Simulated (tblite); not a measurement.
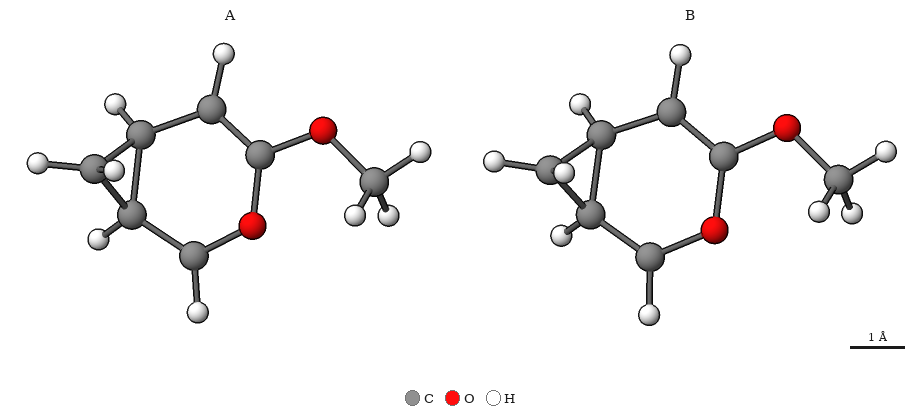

Two geometries of C7H9O2 (multiplicity 2), drawn at one scale. One is the start of a relaxation, the other its converged end. A ball-and-stick model, seen at a tilt.

Theory: GFN2-xTB geometry optimisation, gas phase (tblite). 

### Which of the two is the end point?

Structure A is the relaxed one. The largest move after the best rigid fit is that of an H atom, 0.27 Å. Largest moves by element: H 0.27 Å, O 0.12 Å, C 0.12 Å. Some distances before and after: C–O 1.400 → 1.346 Å, C–H 1.092 → 1.072 Å, C–O 1.428 → 1.413 Å, C–C 1.507 → 1.522 Å. Bond angles that change, for instance: O–C–O 120.4° → 114.7°, C–C–C 124.7° → 120.6°, C–C–O 121.0° → 124.9°. After 68 geometry steps the energy has fallen by 0.212 eV. The run took 0.66 s on 1 thread of Arm Neoverse N1, with other jobs on the host.
